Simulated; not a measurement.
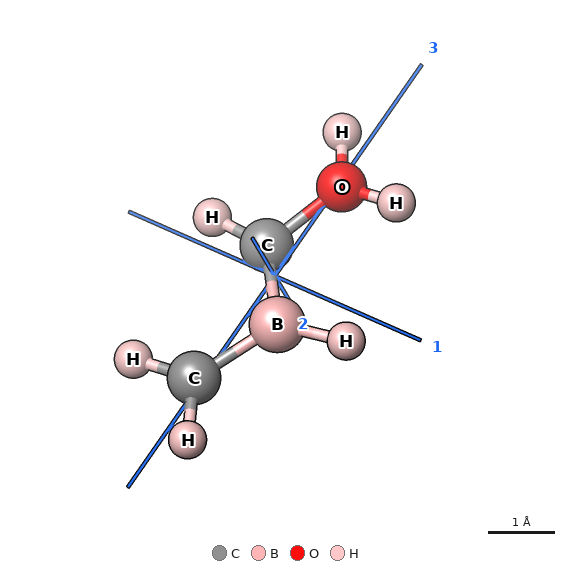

The three principal axes of inertia are drawn and numbered. Depth is shown by fading: the farther an atom, the more it takes the colour of the background. The species has charge +1 and is a spin singlet. The geometry was computed by an optimisation with PBE-D4/def2-SVP. No frequency run is at hand to confirm it as a minimum. Masses are those of the most abundant isotopes; constants are for the rigid equilibrium geometry.

> Which line is the a axis (least moment of inertia), which b and which c?

a is line 3, b is line 1, c is line 2; the moments are 14.4, 132, 146 u Å².

> Classify the rotor and give the rotational constants (MHz).

An asymmetric top (Cs): A = 35187, B = 3838, C = 3460 MHz. Ray's parameter κ is −0.98, close to the prolate limit.

Cost: the calculation behind this (10 atoms in its input) took 12 s of wall time on 2 threads of Arm Neoverse V2. The host was shared, and the program was a development build.
